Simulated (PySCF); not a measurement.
# C5H7F: core binding energies at several levels of theory, part 4 of 4

PySCF 2.14.0. Atoms count from 0. The steps go on from the part before.

### 9 X-ray photoelectron lines: SCAN, X2C

The job: settings as JSON, then the geometry in Å.

```
{"job": {"kind": "xps", "basis": "def2-TZVP"}, "charge": 0, "multiplicity": 1}
C     -2.301532     0.221064     0.412819
C     -0.959240     0.486515    -0.176189
C      0.165613    -0.187380     0.115889
C      1.461866     0.094167    -0.468563
C      2.569084    -0.588766    -0.162982
F      3.746623    -0.311449    -0.713691
H     -3.050922     0.020709    -0.371569
H     -2.284248    -0.640054     1.097110
H     -2.670411     1.095907     0.975734
H     -0.896401     1.303864    -0.906370
H      0.116585    -1.007597     0.843838
H      1.545106     0.905814    -1.198712
H      2.616471    -1.418996     0.549386
```

With the program's defaults for keys left out, this is: delta-SCF UKS SCAN, def2-TZVP on the ionised atom, pcseg-1 elsewhere, spin-free X2C.

Standard output:

```text
ground state, core basis on atom 0 (C), 136 functions
  cycle   1  E = -294.46030482  |g| = 5.51e-01
  cycle   2  E = -294.35385926  |g| = 8.29e-01
  cycle   3  E = -294.51781713  |g| = 2.24e-01
  cycle   4  E = -294.53326602  |g| = 5.46e-02
  cycle   5  E = -294.53382589  |g| = 2.67e-02
  cycle   6  E = -294.53398125  |g| = 5.58e-03
  cycle   7  E = -294.53398732  |g| = 2.89e-03
  cycle   8  E = -294.53398711  |g| = 1.11e-03
  cycle   9  E = -294.53398982  |g| = 3.61e-04
  E(ground) = -294.53992054 Eh
hole in C 1s of atom 0
  cycle   1  E = -283.28865778  |g| = 1.47e+00
  cycle   2  E = -282.59174431  |g| = 1.66e+00
  cycle   3  E = -283.66672917  |g| = 5.32e-01
  cycle   4  E = -283.72583869  |g| = 4.23e-01
  cycle   5  E = -283.83046333  |g| = 6.98e-02
  cycle   6  E = -283.83143247  |g| = 5.74e-02
  cycle   7  E = -283.83322039  |g| = 1.56e-02
  cycle   8  E = -283.83333930  |g| = 4.58e-03
  cycle   9  E = -283.83335187  |g| = 3.06e-03
  cycle  10  E = -283.83335949  |g| = 1.48e-03
  cycle  11  E = -283.83336547  |g| = 9.44e-04
  cycle  12  E = -283.83337010  |g| = 7.22e-04
  cycle  13  E = -283.83337280  |g| = 5.95e-04
  cycle  14  E = -283.83337535  |g| = 3.30e-04
  E(ion) = -283.83820500 Eh   <S^2> = 0.7688   hole on atom = 1.000   binding energy = 291.209 eV
ground state, core basis on atom 1 (C), 136 functions
  cycle   1  E = -294.53626154  |g| = 2.35e-02
  cycle   2  E = -294.53605234  |g| = 3.66e-02
  cycle   3  E = -294.53637362  |g| = 9.12e-03
  cycle   4  E = -294.53639399  |g| = 3.64e-03
  cycle   5  E = -294.53639778  |g| = 1.45e-03
  cycle   6  E = -294.53639867  |g| = 3.22e-04
  E(ground) = -294.54263581 Eh
hole in C 1s of atom 1
  cycle   1  E = -283.28494575  |g| = 1.48e+00
  cycle   2  E = -282.03874686  |g| = 1.94e+00
  cycle   3  E = -283.59954759  |g| = 6.76e-01
  cycle   4  E = -283.78692356  |g| = 3.49e-01
  cycle   5  E = -283.84717601  |g| = 1.66e-01
  cycle   6  E = -283.86015943  |g| = 5.22e-02
  cycle   7  E = -283.86159688  |g| = 1.39e-02
  cycle   8  E = -283.86171554  |g| = 9.10e-03
  cycle   9  E = -283.86178436  |g| = 4.06e-03
  cycle  10  E = -283.86182364  |g| = 2.92e-03
  cycle  11  E = -283.86184380  |g| = 1.66e-03
  cycle  12  E = -283.86184979  |g| = 7.59e-04
  cycle  13  E = -283.86185031  |g| = 5.18e-04
  cycle  14  E = -283.86185007  |g| = 1.60e-04
  E(ion) = -283.86697032 Eh   <S^2> = 0.8081   hole on atom = 1.000   binding energy = 290.500 eV
ground state, core basis on atom 2 (C), 136 functions
  cycle   1  E = -294.53615823  |g| = 2.98e-02
  cycle   2  E = -294.53532292  |g| = 6.20e-02
  cycle   3  E = -294.53637787  |g| = 8.41e-03
  cycle   4  E = -294.53639557  |g| = 3.81e-03
  cycle   5  E = -294.53639899  |g| = 1.76e-03
  cycle   6  E = -294.53639912  |g| = 4.35e-04
  E(ground) = -294.54274553 Eh
hole in C 1s of atom 2
  cycle   1  E = -283.28364321  |g| = 1.48e+00
  cycle   2  E = -282.38364192  |g| = 1.81e+00
  cycle   3  E = -283.68291864  |g| = 5.72e-01
  cycle   4  E = -283.79314378  |g| = 3.35e-01
  cycle   5  E = -283.84093776  |g| = 1.05e-01
  cycle   6  E = -283.84505373  |g| = 4.33e-02
  cycle   7  E = -283.84602363  |g| = 1.82e-02
  cycle   8  E = -283.84628464  |g| = 8.83e-03
  cycle   9  E = -283.84642696  |g| = 6.50e-03
  cycle  10  E = -283.84651539  |g| = 5.22e-03
  cycle  11  E = -283.84660354  |g| = 3.04e-03
  cycle  12  E = -283.84663161  |g| = 1.61e-03
  cycle  13  E = -283.84663966  |g| = 8.91e-04
  cycle  14  E = -283.84664235  |g| = 4.96e-04
  E(ion) = -283.85173989 Eh   <S^2> = 0.8337   hole on atom = 1.000   binding energy = 290.917 eV
ground state, core basis on atom 3 (C), 136 functions
  cycle   1  E = -294.53694623  |g| = 2.65e-02
  cycle   2  E = -294.53633814  |g| = 5.30e-02
  cycle   3  E = -294.53710994  |g| = 9.09e-03
  cycle   4  E = -294.53713384  |g| = 3.47e-03
  cycle   5  E = -294.53713549  |g| = 1.05e-03
  cycle   6  E = -294.53713504  |g| = 5.05e-04
  cycle   7  E = -294.53713604  |g| = 7.33e-05
  E(ground) = -294.54367146 Eh
hole in C 1s of atom 3
  cycle   1  E = -283.28491134  |g| = 1.47e+00
  cycle   2  E = -282.37964934  |g| = 1.85e+00
  cycle   3  E = -283.64821715  |g| = 6.65e-01
  cycle   4  E = -283.80129343  |g| = 3.17e-01
  cycle   5  E = -283.83875761  |g| = 7.97e-02
  cycle   6  E = -283.84132948  |g| = 2.99e-02
  cycle   7  E = -283.84179769  |g| = 1.67e-02
  cycle   8  E = -283.84201845  |g| = 8.05e-03
  cycle   9  E = -283.84220348  |g| = 5.98e-03
  cycle  10  E = -283.84230670  |g| = 4.99e-03
  cycle  11  E = -283.84243421  |g| = 3.59e-03
  cycle  12  E = -283.84246314  |g| = 1.96e-03
  cycle  13  E = -283.84248124  |g| = 1.23e-03
  cycle  14  E = -283.84248580  |g| = 6.89e-04
  cycle  15  E = -283.84248589  |g| = 2.56e-04
  E(ion) = -283.84812549 Eh   <S^2> = 0.8490   hole on atom = 1.000   binding energy = 291.041 eV
ground state, core basis on atom 4 (C), 136 functions
  cycle   1  E = -294.53937638  |g| = 2.61e-02
  cycle   2  E = -294.53896941  |g| = 4.84e-02
  cycle   3  E = -294.53950745  |g| = 7.75e-03
  cycle   4  E = -294.53952151  |g| = 4.20e-03
  cycle   5  E = -294.53952706  |g| = 1.32e-03
  cycle   6  E = -294.53952796  |g| = 4.24e-04
  E(ground) = -294.54626905 Eh
hole in C 1s of atom 4
  cycle   1  E = -283.21503297  |g| = 1.47e+00
  cycle   2  E = -278.40432549  |g| = 2.69e+00
  cycle   3  E = -281.69218762  |g| = 1.84e+00
  cycle   4  E = -283.65868367  |g| = 5.25e-01
  cycle   5  E = -283.71666539  |g| = 3.67e-01
  cycle   6  E = -283.77274953  |g| = 1.59e-01
  cycle   7  E = -283.78584202  |g| = 3.22e-02
  cycle   8  E = -283.78640899  |g| = 1.09e-02
  cycle   9  E = -283.78649669  |g| = 5.56e-03
  cycle  10  E = -283.78653011  |g| = 3.58e-03
  cycle  11  E = -283.78655376  |g| = 1.96e-03
  cycle  12  E = -283.78656289  |g| = 1.11e-03
  cycle  13  E = -283.78656554  |g| = 6.57e-04
  cycle  14  E = -283.78656737  |g| = 2.01e-04
  E(ion) = -283.79337088 Eh   <S^2> = 0.7988   hole on atom = 1.000   binding energy = 292.601 eV
ground state, core basis on atom 5 (F), 136 functions
  cycle   1  E = -294.57469685  |g| = 5.96e-02
  cycle   2  E = -294.57259745  |g| = 1.12e-01
  cycle   3  E = -294.57508783  |g| = 1.81e-02
  cycle   4  E = -294.57516307  |g| = 1.02e-02
  cycle   5  E = -294.57518723  |g| = 1.50e-03
  cycle   6  E = -294.57518865  |g| = 5.65e-04
  cycle   7  E = -294.57518759  |g| = 1.37e-04
  E(ground) = -294.58287466 Eh
hole in F 1s of atom 5
  cycle   1  E = -268.20415224  |g| = 2.46e+00
  cycle   2  E = -266.32050687  |g| = 2.39e+00
  cycle   3  E = -267.50927974  |g| = 1.49e+00
  cycle   4  E = -268.95473849  |g| = 4.95e-01
  cycle   5  E = -269.01063966  |g| = 3.47e-01
  cycle   6  E = -269.07076159  |g| = 1.40e-01
  cycle   7  E = -269.08066591  |g| = 2.34e-02
  cycle   8  E = -269.08089817  |g| = 1.34e-02
  cycle   9  E = -269.08098961  |g| = 2.99e-03
  cycle  10  E = -269.08099462  |g| = 1.59e-03
  cycle  11  E = -269.08099627  |g| = 4.69e-04
  E(ion) = -269.09523703 Eh   <S^2> = 0.7563   hole on atom = 1.000   binding energy = 693.554 eV
```

Run time: 42 s. Hardware: 1 thread of Arm Neoverse V1, shared host; peak memory 0.55 GiB.

The holes in one table. −ε is the ground-state orbital energy:

| hole | stands for | environment | ΔSCF (eV) | −ε (eV) | ⟨S²⟩ |
| --- | --- | --- | --- | --- | --- |
| C1s on C0 | C0 | allylic methyl carbon | 291.21 | 273.6 | 0.769 |
| C1s on C1 | C1 | alkene CH | 290.50 | 273.8 | 0.808 |
| C1s on C2 | C2 | alkene CH | 290.92 | 273.8 | 0.834 |
| C1s on C3 | C3 | alkene CH | 291.04 | 273.8 | 0.849 |
| C1s on C4 | C4 | alkene CH bonded to F | 292.60 | 275.8 | 0.799 |
| F1s on F5 | F5 | vinylic fluorine | 693.55 | 667.2 | 0.756 |

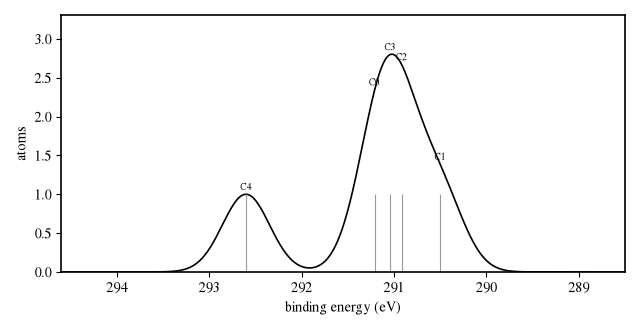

The C1s photoelectron lines, weighted by the number of atoms. Lines are broadened to a width of 0.60 eV (Gaussian).

### 10 Core holes by ΔSCF: SCAN, non-relativistic

Settings changed since step 9:

```diff
@@ -1,2 +1,2 @@
-{"job": {"kind": "xps", "basis": "def2-TZVP"}, "charge": 0, "multiplicity": 1}
+{"job": {"kind": "xps", "x2c": false}, "charge": 0, "multiplicity": 1}
 C     -2.301532     0.221064     0.412819
```

With the program's defaults for keys left out, this is: delta-SCF UKS SCAN, pcX-2 on the ionised atom, pcseg-1 elsewhere, non-relativistic.

Standard output:

```text
ground state, core basis on atom 0 (C), 150 functions
  cycle   1  E = -294.30639940  |g| = 5.48e-01
  cycle   2  E = -294.20140548  |g| = 8.21e-01
  cycle   3  E = -294.36271943  |g| = 2.25e-01
  cycle   4  E = -294.37811865  |g| = 5.79e-02
  cycle   5  E = -294.37876185  |g| = 2.77e-02
  cycle   6  E = -294.37892937  |g| = 5.86e-03
  cycle   7  E = -294.37893466  |g| = 3.02e-03
  cycle   8  E = -294.37893773  |g| = 1.14e-03
  cycle   9  E = -294.37893772  |g| = 3.74e-04
  E(ground) = -294.38450366 Eh
hole in C 1s of atom 0
  cycle   1  E = -283.13555683  |g| = 1.50e+00
  cycle   2  E = -282.39081330  |g| = 1.81e+00
  cycle   3  E = -283.56243888  |g| = 4.83e-01
  cycle   4  E = -283.58103391  |g| = 4.34e-01
  cycle   5  E = -283.69292536  |g| = 7.50e-02
  cycle   6  E = -283.69408938  |g| = 5.69e-02
  cycle   7  E = -283.69582003  |g| = 1.70e-02
  cycle   8  E = -283.69595866  |g| = 5.67e-03
  cycle   9  E = -283.69597507  |g| = 2.99e-03
  cycle  10  E = -283.69598233  |g| = 1.64e-03
  cycle  11  E = -283.69598931  |g| = 9.72e-04
  cycle  12  E = -283.69599386  |g| = 8.00e-04
  cycle  13  E = -283.69599584  |g| = 6.33e-04
  cycle  14  E = -283.69599989  |g| = 3.79e-04
  E(ion) = -283.70078577 Eh   <S^2> = 0.7706   hole on atom = 1.000   binding energy = 290.719 eV
ground state, core basis on atom 1 (C), 150 functions
  cycle   1  E = -294.38128337  |g| = 4.33e-02
  cycle   2  E = -294.38104025  |g| = 3.83e-02
  cycle   3  E = -294.38121135  |g| = 2.67e-02
  cycle   4  E = -294.38138351  |g| = 9.94e-03
  cycle   5  E = -294.38141327  |g| = 1.75e-03
  cycle   6  E = -294.38141370  |g| = 3.28e-04
  E(ground) = -294.38726999 Eh
hole in C 1s of atom 1
  cycle   1  E = -283.13199034  |g| = 1.51e+00
  cycle   2  E = -281.84038796  |g| = 2.10e+00
  cycle   3  E = -283.53175129  |g| = 5.88e-01
  cycle   4  E = -283.61901312  |g| = 4.20e-01
  cycle   5  E = -283.71572482  |g| = 1.40e-01
  cycle   6  E = -283.72391804  |g| = 5.65e-02
  cycle   7  E = -283.72553514  |g| = 1.50e-02
  cycle   8  E = -283.72566626  |g| = 9.05e-03
  cycle   9  E = -283.72572734  |g| = 4.21e-03
  cycle  10  E = -283.72576659  |g| = 2.83e-03
  cycle  11  E = -283.72578267  |g| = 1.25e-03
  cycle  12  E = -283.72578675  |g| = 5.77e-04
  cycle  13  E = -283.72578713  |g| = 3.70e-04
  E(ion) = -283.73086997 Eh   <S^2> = 0.8093   hole on atom = 1.000   binding energy = 289.975 eV
ground state, core basis on atom 2 (C), 150 functions
  cycle   1  E = -294.38110243  |g| = 4.53e-02
  cycle   2  E = -294.38047897  |g| = 5.43e-02
  cycle   3  E = -294.38107518  |g| = 2.67e-02
  cycle   4  E = -294.38126356  |g| = 9.11e-03
  cycle   5  E = -294.38128762  |g| = 2.13e-03
  cycle   6  E = -294.38128922  |g| = 4.53e-04
  E(ground) = -294.38724925 Eh
hole in C 1s of atom 2
  cycle   1  E = -283.13032150  |g| = 1.51e+00
  cycle   2  E = -282.18072644  |g| = 1.97e+00
  cycle   3  E = -283.58836046  |g| = 5.02e-01
  cycle   4  E = -283.64908672  |g| = 3.59e-01
  cycle   5  E = -283.70466435  |g| = 1.04e-01
  cycle   6  E = -283.70845341  |g| = 4.10e-02
  cycle   7  E = -283.70924097  |g| = 2.04e-02
  cycle   8  E = -283.70954292  |g| = 1.08e-02
  cycle   9  E = -283.70967349  |g| = 6.08e-03
  cycle  10  E = -283.70974741  |g| = 5.07e-03
  cycle  11  E = -283.70983746  |g| = 3.04e-03
  cycle  12  E = -283.70986301  |g| = 1.70e-03
  cycle  13  E = -283.70987176  |g| = 8.43e-04
  cycle  14  E = -283.70987484  |g| = 4.45e-04
  E(ion) = -283.71492219 Eh   <S^2> = 0.8361   hole on atom = 1.000   binding energy = 290.409 eV
ground state, core basis on atom 3 (C), 150 functions
  cycle   1  E = -294.38184166  |g| = 4.36e-02
  cycle   2  E = -294.38141115  |g| = 4.56e-02
  cycle   3  E = -294.38173081  |g| = 2.88e-02
  cycle   4  E = -294.38195957  |g| = 9.84e-03
  cycle   5  E = -294.38198761  |g| = 8.52e-04
  cycle   6  E = -294.38198753  |g| = 4.74e-04
  E(ground) = -294.38812139 Eh
hole in C 1s of atom 3
  cycle   1  E = -283.13189664  |g| = 1.51e+00
  cycle   2  E = -282.17791739  |g| = 2.00e+00
  cycle   3  E = -283.55132630  |g| = 6.04e-01
  cycle   4  E = -283.65284207  |g| = 3.63e-01
  cycle   5  E = -283.70226997  |g| = 8.05e-02
  cycle   6  E = -283.70450139  |g| = 3.51e-02
  cycle   7  E = -283.70506831  |g| = 2.13e-02
  cycle   8  E = -283.70539859  |g| = 9.45e-03
  cycle   9  E = -283.70555153  |g| = 6.82e-03
  cycle  10  E = -283.70564653  |g| = 5.09e-03
  cycle  11  E = -283.70578601  |g| = 3.41e-03
  cycle  12  E = -283.70581112  |g| = 1.91e-03
  cycle  13  E = -283.70583201  |g| = 1.05e-03
  cycle  14  E = -283.70583496  |g| = 6.55e-04
  cycle  15  E = -283.70583501  |g| = 2.09e-04
  E(ion) = -283.71145756 Eh   <S^2> = 0.8508   hole on atom = 1.000   binding energy = 290.527 eV
ground state, core basis on atom 4 (C), 150 functions
  cycle   1  E = -294.38455562  |g| = 4.17e-02
  cycle   2  E = -294.38441556  |g| = 3.08e-02
  cycle   3  E = -294.38443970  |g| = 2.84e-02
  cycle   4  E = -294.38462628  |g| = 6.83e-03
  cycle   5  E = -294.38463992  |g| = 1.58e-03
  cycle   6  E = -294.38463872  |g| = 6.29e-04
  cycle   7  E = -294.38464052  |g| = 7.50e-05
  E(ground) = -294.39101564 Eh
hole in C 1s of atom 4
  cycle   1  E = -283.06112098  |g| = 1.50e+00
  cycle   2  E = -278.16199081  |g| = 2.89e+00
  cycle   3  E = -281.79634171  |g| = 1.77e+00
  cycle   4  E = -283.54385872  |g| = 5.03e-01
  cycle   5  E = -283.57782965  |g| = 3.64e-01
  cycle   6  E = -283.63635369  |g| = 1.56e-01
  cycle   7  E = -283.64896786  |g| = 3.57e-02
  cycle   8  E = -283.64959892  |g| = 1.45e-02
  cycle   9  E = -283.64973454  |g| = 5.66e-03
  cycle  10  E = -283.64976863  |g| = 3.75e-03
  cycle  11  E = -283.64979318  |g| = 1.90e-03
  cycle  12  E = -283.64980295  |g| = 1.20e-03
  cycle  13  E = -283.64980505  |g| = 7.18e-04
  cycle  14  E = -283.64980597  |g| = 3.46e-04
  E(ion) = -283.65664927 Eh   <S^2> = 0.8004   hole on atom = 1.000   binding energy = 292.097 eV
ground state, core basis on atom 5 (F), 150 functions
  cycle   1  E = -294.42086810  |g| = 6.47e-02
  cycle   2  E = -294.41961398  |g| = 8.35e-02
  cycle   3  E = -294.42083742  |g| = 3.50e-02
  cycle   4  E = -294.42110727  |g| = 1.32e-02
  cycle   5  E = -294.42114966  |g| = 1.18e-03
  cycle   6  E = -294.42115059  |g| = 6.69e-04
  cycle   7  E = -294.42114860  |g| = 1.37e-04
  E(ground) = -294.42914117 Eh
hole in F 1s of atom 5
  cycle   1  E = -268.07539968  |g| = 2.57e+00
  cycle   2  E = -266.14892113  |g| = 2.65e+00
  cycle   3  E = -267.53018785  |g| = 1.43e+00
  cycle   4  E = -268.79730028  |g| = 5.63e-01
  cycle   5  E = -268.91669369  |g| = 3.18e-01
  cycle   6  E = -268.96308995  |g| = 1.61e-01
  cycle   7  E = -268.97660030  |g| = 2.30e-02
  cycle   8  E = -268.97685022  |g| = 1.36e-02
  cycle   9  E = -268.97694155  |g| = 3.33e-03
  cycle  10  E = -268.97694673  |g| = 1.65e-03
  cycle  11  E = -268.97694893  |g| = 5.11e-04
  cycle  12  E = -268.97694979  |g| = 3.19e-04
  E(ion) = -268.99126179 Eh   <S^2> = 0.7569   hole on atom = 1.000   binding energy = 692.200 eV
```

Wall time 44 s (1 thread of Arm Neoverse V1, shared host); peak memory 0.55 GiB.

The holes in one table. −ε is the ground-state orbital energy:

| hole | stands for | environment | ΔSCF (eV) | −ε (eV) | ⟨S²⟩ |
| --- | --- | --- | --- | --- | --- |
| C1s on C0 | C0 | allylic methyl carbon | 290.72 | 273.6 | 0.771 |
| C1s on C1 | C1 | alkene CH | 289.98 | 273.8 | 0.809 |
| C1s on C2 | C2 | alkene CH | 290.41 | 273.8 | 0.836 |
| C1s on C3 | C3 | alkene CH | 290.53 (doubtful) | 273.8 | 0.851 |
| C1s on C4 | C4 | alkene CH bonded to F | 292.10 | 275.8 | 0.800 |
| F1s on F5 | F5 | vinylic fluorine | 692.20 | 666.6 | 0.757 |

Doubtful: the ion did not converge, its hole moved, or its ⟨S²⟩ is well above 0.75. Rows just under that mark are hardly safer.

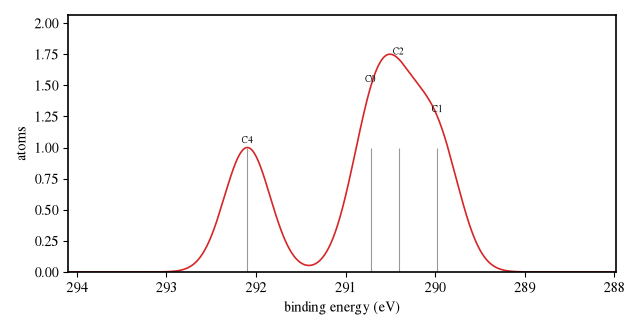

The C1s photoelectron lines, weighted by the number of atoms. Only 4 of the 5 C atoms are covered by sound results. Lines are broadened to a width of 0.60 eV (Gaussian).

### 11 Outcome

What follows sums up all 4 parts.

| quantity | value |
| --- | --- |
| rotational constants (main isotopes) | 26.96, 1.19, 1.15 GHz |
| C1s binding energies, SCAN/pcX-2 (standing for 4 of 5 atoms) | C4 292.20, C0 290.82, C2 290.51, C1 290.08 eV |
| F1s binding energies, SCAN/pcX-2 | F5 692.84 eV |
| C1s binding energies, B3LYP/pcX-2 | C4 292.32, C0 290.94, C3 290.78, C2 290.64, C1 290.22 eV |
| F1s binding energies, B3LYP/pcX-2 | F5 692.54 eV |
| C1s binding energies, PBE0/pcX-2 | C4 291.78, C0 290.38, C3 290.25, C2 290.12, C1 289.71 eV |
| F1s binding energies, PBE0/pcX-2 | F5 691.99 eV |
| C1s binding energies, PBE/pcX-2 | C4 291.30, C0 289.96, C3 289.78, C2 289.67, C1 289.28 eV |
| F1s binding energies, PBE/pcX-2 | F5 691.74 eV |
| C1s binding energies, HF/pcX-2 (standing for 1 of 5 atoms) | C0 290.78 eV |
| F1s binding energies, HF/pcX-2 | F5 691.94 eV |
| C1s binding energies, SCAN/pcX-1 | C4 292.24, C0 290.83, C3 290.66, C2 290.54, C1 290.09 eV |
| F1s binding energies, SCAN/pcX-1 | F5 692.96 eV |
| C1s binding energies, SCAN/def2-TZVP | C4 292.60, C0 291.21, C3 291.04, C2 290.92, C1 290.50 eV |
| F1s binding energies, SCAN/def2-TZVP | F5 693.55 eV |
| C1s binding energies, SCAN/pcX-2, non-relativistic (standing for 4 of 5 atoms) | C4 292.10, C0 290.72, C2 290.41, C1 289.98 eV |
| F1s binding energies, SCAN/pcX-2, non-relativistic | F5 692.20 eV |

In words: Single values in the summary come from the first sound run of each kind (SCAN/pcX-2), which need not be the best level. The start of the PBE0/def2-SVP relaxation was shaken at random by about 0.01 Å, so part of the energy gained, and of the first lengths quoted, undoes that. Over 10 steps the energy fell by 0.201 eV; of the close pairs, C0–H7 changed most, 1.056 to 1.100 Å. At SCAN/pcX-2: The C1s levels kept as sound span 2.12 eV, from C1 (alkene CH) up to C4 (alkene CH bonded to F). Only 4 of the 5 C atoms are covered by sound results. At B3LYP/pcX-2: The C1s levels kept as sound span 2.10 eV, from C1 (alkene CH) up to C4 (alkene CH bonded to F). At PBE/pcX-2: The C1s levels kept as sound span 2.03 eV, from C1 (alkene CH) up to C4 (alkene CH bonded to F). At SCAN/pcX-1: C4 (alkene CH bonded to F) binds its C1s electron 2.15 eV more tightly than C1 (alkene CH). At SCAN/def2-TZVP: C4 (alkene CH bonded to F) binds its C1s electron 2.10 eV more tightly than C1 (alkene CH).
